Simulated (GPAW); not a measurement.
# linear Os chain, spacing 2.672 A: a ladder in the smearing

Wanted: the cheapest choice of the smearing that holds the magnetic results of linear Os chain, spacing 2.672 A.

Program: GPAW 26.7.0. Level of theory: PBE; plane waves with GPAW's PAW setups, scalar-relativistic. Results are calculated unless marked as measured.

**1. Set-up**

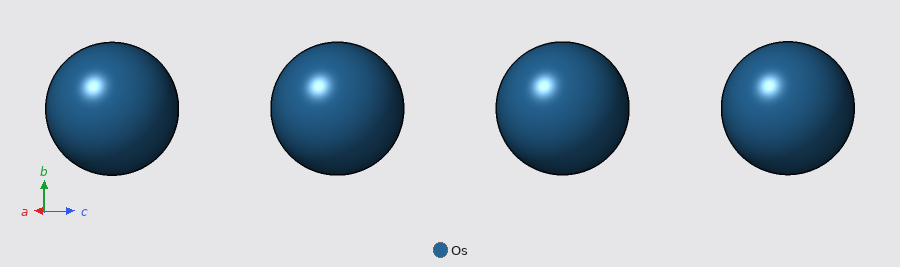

The cell as given, from the side, with the c axis across the page (osmium blue). 1×1×3 cells are drawn. Some periodic images of atoms are drawn too.

The cell holds 1 atom: 1 Os. Cell: a = 12.000 Å, b = 12.000 Å, c = 2.672 Å, α = 90.0°, β = 90.0°, γ = 90.0°. model lattice. Vacuum lies along a and b. The structure's axis is c.

**2. Rung 1 (width 0.4 eV), start ferro +**

A wide smearing converges easily but acts like a high temperature on the moments; each rung narrows it.

Input file order1.py:

```python
import json
import numpy as np
from ase import Atoms
from ase.parallel import paropen, parprint
from gpaw import GPAW

atoms = Atoms(['Os'],
    cell=[[12.0, 0.0, 0.0],
         [0.0, 12.0, 0.0],
         [0.0, 0.0, 2.672]],
    scaled_positions=[[0.5, 0.5, 0.0]],
    pbc=True,
    magmoms=[1.0])
atoms.calc = GPAW(mode={'name': 'pw', 'ecut': 550},
    xc='PBE',
    kpts={'size': (1, 1, 10), 'gamma': True},
    occupations={'name': 'fermi-dirac', 'width': 0.4},
    convergence={'density': 1e-05, 'energy': 1e-05},
    maxiter=200,
    symmetry={'tolerance': 1e-4},
    txt='order1.txt')
e = atoms.get_potential_energy(force_consistent=True)
res = {'free_energy': e, 'energy_sigma0': atoms.get_potential_energy(), 'fermi_energy': atoms.calc.get_fermi_level()}
res['moments'] = atoms.get_magnetic_moments().tolist()
res['total'] = atoms.get_magnetic_moment()
parprint('site moments (muB):', np.round(res['moments'], 3))
parprint(f"total moment: {res['total']:.3f} muB")
parprint(f'free energy: {e:.6f} eV')
atoms.calc.write('order1.gpw')
with paropen('results.json', 'w') as f:
    json.dump(res, f)
```

Run with:

```
> OMP_NUM_THREADS=1 python3 order1.py > order1.log
```

Log:

```text
site moments (muB): [1.525]
total moment: 1.946 muB
free energy: -6.013383 eV

--- order1.txt ---
Input parameters:
  mode=PW(ecut=550),
  convergence={'density': 1e-05, 'energy': 1e-05},
  kpts=MonkhorstPack(size=(1, 1, 10), gamma=True),
  maxiter=200,
  occupations=Occupations(name='fermi-dirac', width=0.4),
  symmetry=Symmetry(tolerance=0.0001),
  xc=XC(name='PBE')

Diagonalizing LCAO Hamiltonian
Converting LCAO to pw mode
        .----------------------------.
       /|                            |
      / |                            |
     /  .----------------------------.
    /  /                            /
   /  /                            /
  /  /                            /
 *  /              Os            /
 | /                            /
 |/                            /
 *----------------------------*

Atoms  # Å, Bohr magnetons
|   | symbol |        x |        y |        z |    initial magnetic moments |
|---|--------|----------|----------|----------|-----------------------------|
| 0 |     Os | 6.000000 | 6.000000 | 0.000000 | ( 0.0000,  0.0000,  1.0000) |

Unit cell  # Å
| periodic |         x |         y |        z |   lengths |    angles |
|----------|-----------|-----------|----------|-----------|-----------|
|      yes | 12.000000 |  0.000000 | 0.000000 | 12.000000 | 90.000000 |
|      yes |  0.000000 | 12.000000 | 0.000000 | 12.000000 | 90.000000 |
|      yes |  0.000000 |  0.000000 | 2.672000 |  2.672000 | 90.000000 |

Number of symmetries: 16

BZ-sampling:
  Number of BZ points: 10
  Number of IBZ points: 6

  Monkhorst-Pack size: [1, 1, 10]
  Monkhorst-Pack shift: [0.0, 0.0, 0.05]

Plane wave coefficients: 11322
Cutoff: 550.0 eV

Spin-components: 2 (collinear spins)
Bands:           12
Projectors:      6
Spin-degeneracy: 1
Datatype:        complex128

Parallelization:
  kpt:    1
  domain: 1
  band:   1

Density:
  Valence electrons: 14.0
  Components: 2
  Grid points: [70 70 15]
  Charge: 0.0  # |e|

Potential:
  Grid points: [70 70 15]

[... setups left out ...]
Reference energy: -468923.957039  # eV

eigensolver:
  PPCG
  Converge bands: occupied
  niter=2

density mixing:
  MSR1-Mixer
  Pratt-step length: 0.05
  Maximum mixing coefficient: 0.75
  Old densities: 10
  SVD Regularization: 0.005
  Good broyden scale: 1.0
  Trust region scale: 1.0
  Backstep threshold: 4.0
  History deletion threshold: 6.0
  Fourier metric: weight=20.0, sigma=0.015

occupation numbers:
  Fermi-Dirac:
    width: 0.4000  # eV

poisson solver:
  ecut: 4400.0  # eV

xc functional:
  name: PBE with 2 nearest neighbor stencil

convergence criteria:
- Maximum integral of absolute [dens]ity change: 1e-05 electrons / valence electron
- Maximum [total energy] change in last 3 cyles: 1e-05 eV / valence electron
- Maximum integral of absolute [eigenst]ate change: 4e-08 eV^2 / valence electron
maximum number of iterations: 200

SCF iterations
|iter     |      energy | eigst |  dens |  magmom |
|---------|-------------|-------|-------|---------|
|iter:   1|       0s |   -5.131056 | +0.19 |       |  +1.0009|
|iter:   2|       1s |   -5.128608 | -1.22 | -1.23 |  +1.0004|
|iter:   3|       3s |   -5.122014 | -2.03 | -1.27 |  +1.0033|
|iter:   4|       4s |   -5.139103 | -2.42 | -1.59 |  +1.0337|
|iter:   5|       6s |   -5.152624 | -3.04 | -1.91 |  +1.0831|
|iter:   6|       8s |   -5.185954 | -2.94 | -2.03 |  +1.2406|
|iter:   7|       9s |   -5.272312 | -2.40 | -2.00 |  +1.7287|
|iter:   8|      11s |   -5.248592 | -3.27 | -2.02 |  +1.6281|
|iter:   9|      13s |   -5.300540 | -3.04 | -2.20 |  +1.9677|
|iter:  10|      14s |   -5.285864 | -3.89 | -2.40 |  +1.8876|
|iter:  11|      16s |   -5.298429 | -4.45 | -2.76 |  +1.9882|
|iter:  12|      18s |   -5.290939 | -4.77 | -3.05 |  +1.9329|
|iter:  13|      19s |   -5.292712 | -5.79 | -3.48 |  +1.9462|
|iter:  14|      21s |   -5.292584 | -6.39 | -4.47 |  +1.9454|
|iter:  15|      23s |   -5.292739 | -7.05 | -4.61 |  +1.9466|
|iter:  16|      24s |   -5.292713 | -7.46c| -5.33c|  +1.9464|
|iter:  17|      25s |   -5.292711c| -7.75c| -6.03c|  +1.9464|

Converged in 17 steps
Energy contributions relative to reference atoms: (reference = -468923.957039)

Energy contributions:
  Kinetic:          -6.073615
  Coulomb:           5.626220
  Zero:             -0.225287
  External:          0.000000
  Xc:               -3.899356
  Entropy:          -1.441345
  Spinorbit:         0.000000
  ----------------------------
  Free energy:      -6.013383
  Extrapolated:     -5.292711

dipole moment: (-0.000003, -0.000003, -9.435888)  # |e|*Ang

Total magnetic moment: (0.000000, 0.000000, 1.946372)

Local magnetic moments
|        x |        y |        z |
|----------|----------|----------|
| 0.000000 | 0.000000 | 1.525205 |  # Os   0

Fermi level: -4.458
Eigenvalues  # (at kpt = [0.000, 0.000, 0.000])
| band index |      eig [eV] | occ [0-1] |      eig [eV] | occ [0-1] |
|------------|---------------|-----------|---------------|-----------|
|          0 |       -49.922 |     1.000 |       -48.826 |     1.000 |
|          1 |       -49.922 |     1.000 |       -48.826 |     1.000 |
|          2 |       -49.427 |     1.000 |       -48.739 |     1.000 |
|          3 |        -9.190 |     1.000 |        -8.755 |     1.000 |
|          4 |        -6.384 |     0.992 |        -5.223 |     0.871 |
|          5 |        -6.026 |     0.981 |        -4.611 |     0.594 |
|          6 |        -6.026 |     0.981 |        -4.610 |     0.593 |
|          7 |        -3.569 |     0.098 |        -2.639 |     0.010 |
|          8 |        -3.569 |     0.098 |        -2.639 |     0.010 |
|          9 |        -1.995 |     0.002 |        -1.516 |     0.001 |
|         10 |        -1.995 |     0.002 |        -1.516 |     0.001 |
|         11 |         0.391 |     0.000 |         0.439 |     0.000 |

No gap
No difference between direct/indirect transitions
```

The job ended after 30 s (1 MPI rank of Intel Xeon Platinum 8375C at 2.90GHz (Ice Lake), shared host; peak memory 0.35 GiB).

Spin moment in the augmentation sphere by atom:

```
atom  spin moment in the augmentation sphere (μB)
 Os1                                         1.53
```

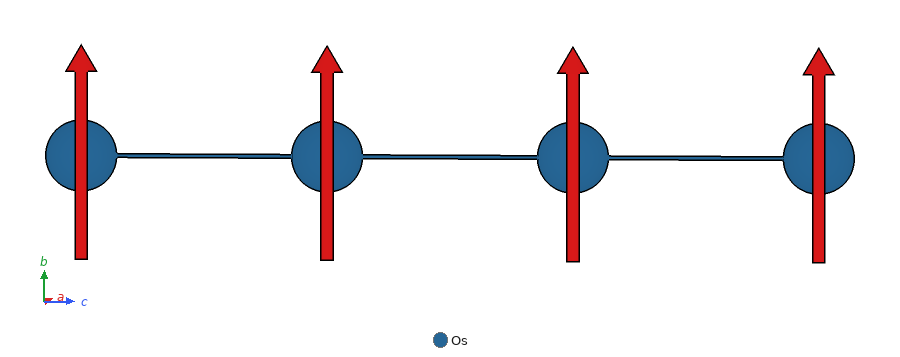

Spin moment in the augmentation sphere as arrows, the longest 1.53 μB. Up and down stand for the sign. Arrows give size and sign along the axis of quantisation, drawn up and down the page. 1×1×3 cells are drawn. Some periodic images of atoms are drawn too.

This step gave:

```
magnetization : 1.946 μB
final state   : ferromagnetic
```

After 17 cycles the largest moment stands at 1.53 μB.

**3. Rung 1 (width 0.4 eV), start antiferro q=(0,0,1/2) +-**

The second start gives the energy difference between the two end states, the quantity that is followed up the ladder. Its q is in fractions of the reciprocal vectors of the first run's cell.

order2.py is the script of step 2 with these lines changed:

```diff
@@ -6,12 +6,13 @@
 
-atoms = Atoms(['Os'],
+atoms = Atoms(['Os', 'Os'],
     cell=[[12.0, 0.0, 0.0],
          [0.0, 12.0, 0.0],
-         [0.0, 0.0, 2.672]],
-    scaled_positions=[[0.5, 0.5, 0.0]],
+         [0.0, 0.0, 5.344]],
+    scaled_positions=[[0.5, 0.5, 0.0],
+         [0.5, 0.5, 0.5]],
     pbc=True,
-    magmoms=[1.0])
+    magmoms=[1.0, -1.0])
 atoms.calc = GPAW(mode={'name': 'pw', 'ecut': 550},
     xc='PBE',
-    kpts={'size': (1, 1, 10), 'gamma': True},
+    kpts={'size': (1, 1, 5), 'gamma': True},
     occupations={'name': 'fermi-dirac', 'width': 0.4},
@@ -20,3 +21,3 @@
     symmetry={'tolerance': 1e-4},
-    txt='order1.txt')
+    txt='order2.txt')
 e = atoms.get_potential_energy(force_consistent=True)
@@ -28,3 +29,3 @@
 parprint(f'free energy: {e:.6f} eV')
-atoms.calc.write('order1.gpw')
+atoms.calc.write('order2.gpw')
 with paropen('results.json', 'w') as f:
```

Run with:

```
> OMP_NUM_THREADS=1 python3 order2.py > order2.log
```

Log:

```text
site moments (muB): [ 1.712 -1.712]
total moment: -0.000 muB
free energy: -12.113468 eV

--- order2.txt ---
Input parameters:
  mode=PW(ecut=550),
  convergence={'density': 1e-05, 'energy': 1e-05},
  kpts=MonkhorstPack(size=(1, 1, 5), gamma=True),
  maxiter=200,
  occupations=Occupations(name='fermi-dirac', width=0.4),
  symmetry=Symmetry(tolerance=0.0001),
  xc=XC(name='PBE')

Diagonalizing LCAO Hamiltonian
Converting LCAO to pw mode
        .----------------------------.
       /|                            |
      / |                            |
     /  |                            |
    /   |                            |
   /    |                            |
  /     |                            |
 *      .----------Os----------------.
 |     /                            /
 |    /                            /
 |   /                            /
 |  /              Os            /
 | /                            /
 |/                            /
 *----------------------------*

Atoms  # Å, Bohr magnetons
|   | symbol |        x |        y |        z |    initial magnetic moments |
|---|--------|----------|----------|----------|-----------------------------|
| 0 |     Os | 6.000000 | 6.000000 | 0.000000 | ( 0.0000,  0.0000,  1.0000) |
| 1 |     Os | 6.000000 | 6.000000 | 2.672000 | ( 0.0000,  0.0000, -1.0000) |

Number of symmetries: 16

BZ-sampling:
  Number of BZ points: 5
  Number of IBZ points: 3

  Monkhorst-Pack size: [1, 1, 5]
  Monkhorst-Pack shift: [0, 0, 0]

Plane wave coefficients: 22596
Cutoff: 550.0 eV

Spin-components: 2 (collinear spins)
Bands:           21
Projectors:      12
[...]
|iter:  14|      44s |  -10.717967 | -6.29 | -3.61 |  -0.0000|
|iter:  15|      47s |  -10.717698 | -6.79 | -4.32 |  -0.0000|
|iter:  16|      51s |  -10.717753c| -7.46c| -4.86 |  -0.0000|
|iter:  17|      53s |  -10.717757c| -7.81c| -5.54c|  -0.0000|

Converged in 17 steps
Energy contributions relative to reference atoms: (reference = -937847.914077)

Energy contributions:
  Kinetic:         -11.451545
  Coulomb:          10.655881
  Zero:             -0.457893
  External:          0.000000
  Xc:               -8.068490
  Entropy:          -2.791421
  Spinorbit:         0.000000
  ----------------------------
  Free energy:     -12.113468
  Extrapolated:    -10.717757

dipole moment: (-0.000007, -0.000007, -18.871214)  # |e|*Ang

Total magnetic moment: (0.000000, 0.000000, -0.000007)

Local magnetic moments
|        x |        y |         z |
|----------|----------|-----------|
| 0.000000 | 0.000000 |  1.711813 |  # Os   0
| 0.000000 | 0.000000 | -1.711820 |  # Os   1

Fermi level: -4.341
Eigenvalues  # (at kpt = [0.000, 0.000, 0.000])
| band index |      eig [eV] | occ [0-1] |      eig [eV] | occ [0-1] |
|------------|---------------|-----------|---------------|-----------|
|          0 |       -49.918 |     1.000 |       -49.918 |     1.000 |
|        ... |               |           |               |           |
|          4 |       -48.731 |     1.000 |       -48.731 |     1.000 |
|          5 |       -48.731 |     1.000 |       -48.731 |     1.000 |
|          6 |        -8.966 |     1.000 |        -8.966 |     1.000 |
|          7 |        -6.775 |     0.998 |        -6.775 |     0.998 |
[...]
|         17 |        -1.766 |     0.002 |        -1.766 |     0.002 |
|         18 |        -1.766 |     0.002 |        -1.766 |     0.002 |
|         19 |        -0.784 |     0.000 |        -0.784 |     0.000 |
|         20 |         0.418 |     0.000 |         0.418 |     0.000 |

No gap
No difference between direct/indirect transitions
```

Wall time 60 s (1 MPI rank); peak memory 0.59 GiB.

Spin moment in the augmentation sphere by atom:

```
atom  spin moment in the augmentation sphere (μB)
 Os1                                         1.71
 Os2                                        -1.71
```

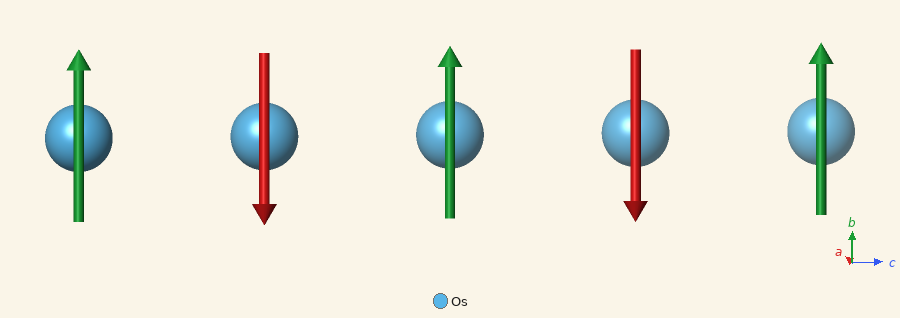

Spin moment in the augmentation sphere as arrows, the longest 1.71 μB. Up and down stand for the sign. Arrows give size and sign along the axis of quantisation, drawn up and down the page. The two directions have two colours. 1×1×2 cells are drawn. Some periodic images of atoms are drawn too.

Read from the output:

```
magnetization : 0 μB
final state   : antiferromagnetic
```

This start lies -43.4 meV a seeded atom from the first; its largest moment is 1.71 μB.

**4. Rung 2 (width 0.2 eV), start ferro +**

order1.py is the script of step 2 with these lines changed:

```diff
@@ -16,3 +16,3 @@
     kpts={'size': (1, 1, 10), 'gamma': True},
-    occupations={'name': 'fermi-dirac', 'width': 0.4},
+    occupations={'name': 'fermi-dirac', 'width': 0.2},
     convergence={'density': 1e-05, 'energy': 1e-05},
```

Run with:

```
> OMP_NUM_THREADS=1 python3 order1.py > order1.log
```

Log:

```text
site moments (muB): [2.021]
total moment: 2.555 muB
free energy: -5.482131 eV

--- order1.txt ---
Input parameters:
  mode=PW(ecut=550),
  convergence={'density': 1e-05, 'energy': 1e-05},
  kpts=MonkhorstPack(size=(1, 1, 10), gamma=True),
  maxiter=200,
  occupations=Occupations(name='fermi-dirac', width=0.2),
  symmetry=Symmetry(tolerance=0.0001),
  xc=XC(name='PBE')

Diagonalizing LCAO Hamiltonian
[...]
|          3 |        -9.132 |     1.000 |        -8.579 |     1.000 |
|          4 |        -6.557 |     1.000 |        -4.991 |     0.959 |
[...]
|          8 |        -3.690 |     0.034 |        -2.472 |     0.000 |
|          9 |        -2.048 |     0.000 |        -1.434 |     0.000 |
|         10 |        -2.048 |     0.000 |        -1.434 |     0.000 |
|         11 |         0.390 |     0.000 |         0.442 |     0.000 |

No gap
No difference between direct/indirect transitions


[key lines of the parts left out:]
Free energy:      -5.482131
Converged in 16 steps
dipole moment: (-0.000003, -0.000003, -9.456858)  # |e|*Ang
Fermi level: -4.359
```

It took 28 s on 1 MPI rank; peak memory 0.35 GiB.

This step gave:

- magnetization: 2.555 μB
- final state: ferromagnetic
- largest moment: 2.021 μB

The largest moment moves by +0.50 μB from rung 1, at 0.95 times its CPU time.

**5. Rung 2 (width 0.2 eV), start antiferro q=(0,0,1/2) +-**

order2.py is the script of step 3 with these lines changed:

```diff
@@ -17,3 +17,3 @@
     kpts={'size': (1, 1, 5), 'gamma': True},
-    occupations={'name': 'fermi-dirac', 'width': 0.4},
+    occupations={'name': 'fermi-dirac', 'width': 0.2},
     convergence={'density': 1e-05, 'energy': 1e-05},
```

Run with:

```
> OMP_NUM_THREADS=1 python3 order2.py > order2.log
```

Log:

```text
site moments (muB): [ 1.923 -1.923]
total moment: 0.000 muB
free energy: -10.988079 eV

--- order2.txt ---
Input parameters:
  mode=PW(ecut=550),
  convergence={'density': 1e-05, 'energy': 1e-05},
  kpts=MonkhorstPack(size=(1, 1, 5), gamma=True),
  maxiter=200,
  occupations=Occupations(name='fermi-dirac', width=0.2),
  symmetry=Symmetry(tolerance=0.0001),
  xc=XC(name='PBE')

Diagonalizing LCAO Hamiltonian
[...]
|          6 |        -8.817 |     1.000 |        -8.817 |     1.000 |
|          7 |        -6.711 |     1.000 |        -6.711 |     1.000 |
[...]
|         17 |        -1.743 |     0.000 |        -1.743 |     0.000 |
|         18 |        -1.743 |     0.000 |        -1.743 |     0.000 |
|         19 |        -0.693 |     0.000 |        -0.693 |     0.000 |
|         20 |         0.424 |     0.000 |         0.424 |     0.000 |

No gap
No difference between direct/indirect transitions


[key lines of the parts left out:]
Free energy:     -10.988079
Converged in 23 steps
dipole moment: (-0.000007, -0.000007, -18.894714)  # |e|*Ang
Fermi level: -4.159
```

Elapsed: 82 s, on 1 MPI rank; peak memory 0.59 GiB.

Read from the output:

| Property | Result |
| --- | --- |
| magnetization | 0 μB |
| final state | antiferromagnetic |
| largest moment | 1.923 μB |

This start lies -11.9 meV a seeded atom from the first, a change of +31.4 meV since rung 1; its largest moment is 1.92 μB.

**6. Rung 3 (width 0.1 eV), start ferro +**

order1.py is the script of step 4 with these lines changed:

```diff
@@ -16,3 +16,3 @@
     kpts={'size': (1, 1, 10), 'gamma': True},
-    occupations={'name': 'fermi-dirac', 'width': 0.2},
+    occupations={'name': 'fermi-dirac', 'width': 0.1},
     convergence={'density': 1e-05, 'energy': 1e-05},
```

Run with:

```
> OMP_NUM_THREADS=1 python3 order1.py > order1.log
```

Log:

```text
site moments (muB): [2.056]
total moment: 2.574 muB
free energy: -5.323166 eV

--- order1.txt ---
Input parameters:
  mode=PW(ecut=550),
  convergence={'density': 1e-05, 'energy': 1e-05},
  kpts=MonkhorstPack(size=(1, 1, 10), gamma=True),
  maxiter=200,
  occupations=Occupations(name='fermi-dirac', width=0.1),
  symmetry=Symmetry(tolerance=0.0001),
  xc=XC(name='PBE')

Diagonalizing LCAO Hamiltonian
[...]
|          3 |        -9.098 |     1.000 |        -8.579 |     1.000 |
|          4 |        -6.600 |     1.000 |        -5.001 |     0.998 |
[...]
|          8 |        -3.733 |     0.002 |        -2.505 |     0.000 |
|          9 |        -2.055 |     0.000 |        -1.453 |     0.000 |
|         10 |        -2.055 |     0.000 |        -1.453 |     0.000 |
|         11 |         0.393 |     0.000 |         0.437 |     0.000 |

No gap
No difference between direct/indirect transitions


[key lines of the parts left out:]
Free energy:      -5.323166
Converged in 25 steps
dipole moment: (-0.000003, -0.000003, -9.469587)  # |e|*Ang
Fermi level: -4.381
```

The job ended after 43 s (1 MPI rank; peak memory 0.36 GiB).

This step gave:

* magnetization: 2.574 μB
* final state: ferromagnetic
* largest moment: 2.056 μB

The largest moment moves by +0.03 μB from rung 2, at 1.5 times its CPU time.

**7. Rung 3 (width 0.1 eV), start antiferro q=(0,0,1/2) +-**

order2.py is the script of step 5 with these lines changed:

```diff
@@ -17,3 +17,3 @@
     kpts={'size': (1, 1, 5), 'gamma': True},
-    occupations={'name': 'fermi-dirac', 'width': 0.2},
+    occupations={'name': 'fermi-dirac', 'width': 0.1},
     convergence={'density': 1e-05, 'energy': 1e-05},
```

Run with:

```
> OMP_NUM_THREADS=1 python3 order2.py > order2.log
```

Log:

```text
site moments (muB): [ 1.911 -1.911]
total moment: -0.000 muB
free energy: -10.605870 eV

--- order2.txt ---
Input parameters:
  mode=PW(ecut=550),
  convergence={'density': 1e-05, 'energy': 1e-05},
  kpts=MonkhorstPack(size=(1, 1, 5), gamma=True),
  maxiter=200,
  occupations=Occupations(name='fermi-dirac', width=0.1),
  symmetry=Symmetry(tolerance=0.0001),
  xc=XC(name='PBE')

Diagonalizing LCAO Hamiltonian
[...]
|          6 |        -8.778 |     1.000 |        -8.778 |     1.000 |
|          7 |        -6.696 |     1.000 |        -6.696 |     1.000 |
[...]
|         17 |        -1.742 |     0.000 |        -1.742 |     0.000 |
|         18 |        -1.742 |     0.000 |        -1.742 |     0.000 |
|         19 |        -0.671 |     0.000 |        -0.671 |     0.000 |
|         20 |         0.426 |     0.000 |         0.426 |     0.000 |

No gap
No difference between direct/indirect transitions


[key lines of the parts left out:]
Free energy:     -10.605870
Converged in 32 steps
dipole moment: (-0.000007, -0.000007, -18.900696)  # |e|*Ang
Fermi level: -4.086
```

It took 1.8 min on 1 MPI rank; peak memory 0.59 GiB.

Read from the output:

```
magnetization  : 0 μB
final state    : antiferromagnetic
largest moment : 1.911 μB
```

This start lies +20.2 meV a seeded atom from the first, a change of +32.1 meV since rung 2; its largest moment is 1.91 μB.

(Continued in part 2 of 2.)

[Logs and program files are shortened in this print: banners, set-up blocks, solver, clock and traceback lines can be left out without a mark of their own.]

[Logs are printed without paths, hosts, clocks, repeated set-up lines and the standing remarks that a program may print on its own settings, such as how far it seeks lower states.]

[Hosts, paths, dates, database ids (printed as entryN), source tags and the programs' standing remarks are cut or masked in the printed files.]

[Where a cell is said to come from a database of computed structures, the database is the Materials Project.]
